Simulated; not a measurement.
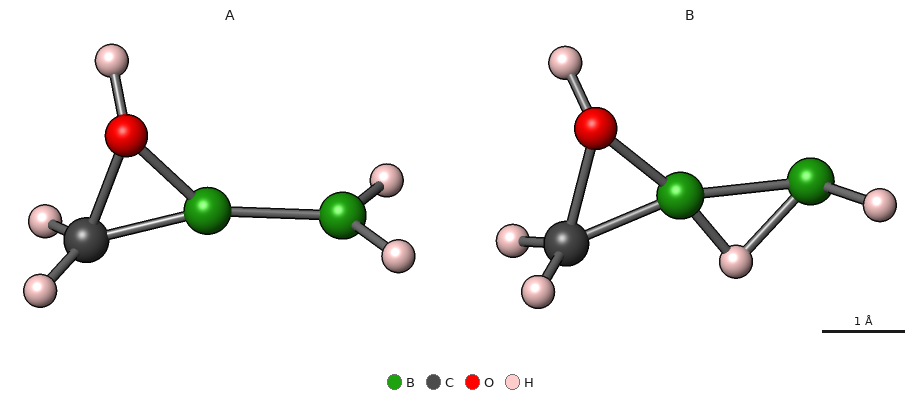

Two geometries of CH₅B₂O (charge +1), drawn at one scale. One is the start of a relaxation, the other its converged end. A ball-and-stick model, seen face on.

These are results of RKS PBE-D4/def2-SVP, not measurements. Set-up: force threshold 0.03 eV/Å; at most 250 steps.

Which geometry has the lower energy?

Structure A is the relaxed one. After 21 geometry steps the energy has fallen by 101.5 kcal/mol. Largest force component: 3.8 eV/Å at the start, 0.016 eV/Å at the end. The atom that moves furthest after the best rigid fit is an H atom (1.97 Å). By element the largest moves are H 1.97 Å, B 0.56 Å, C 0.28 Å, O 0.17 Å. Among the contacts that change: B–H 1.150 → 2.497 Å, B–H 1.341 → 1.214 Å, B–H 1.191 → 1.214 Å, C–H 1.085 → 1.104 Å. Bonds break, among them: B–H (1.15 → 2.50 Å). Among the angles between lasting bonds that change: B–B–H 43.6° → 119.8°, H–B–H 109.1° → 119.1°.

Time and hardware: the run behind this (9 atoms in its input) took 16 s (wall time) on 2 threads of Intel Xeon 6975P-C. The command was `dft run in.yaml --threads 2 --pin off --events-out ev --progress --plain --max-ram 4352MiB`. The host was shared, and the program was a development build.
